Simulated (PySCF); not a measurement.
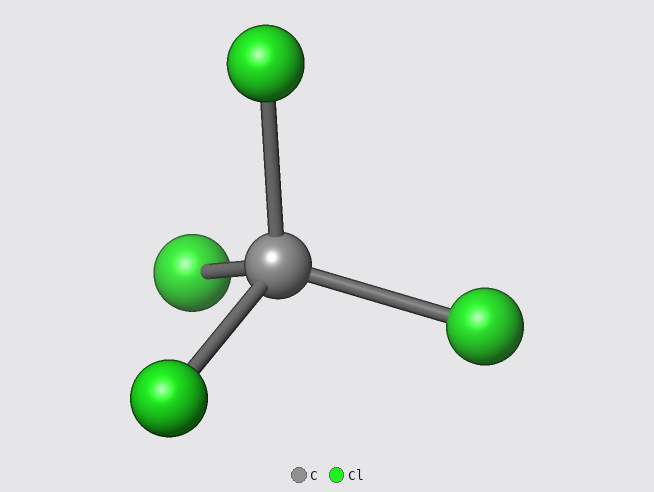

The picture shows a molecular structure as a ball-and-stick model.

The computed structure is the end point of a PBE/def2-SVP optimisation.

Identify the structure.

It has 5 atoms: 1 carbon and 4 chlorine (CCl4). Its SMILES string is `ClC(Cl)(Cl)Cl`. Among its groups: C–Cl bond. The point group is Td. Coordination: 1 C tetrahedral.

The run behind this (5 atoms in its input) took 7.7 s on 4 threads (processor not recorded).
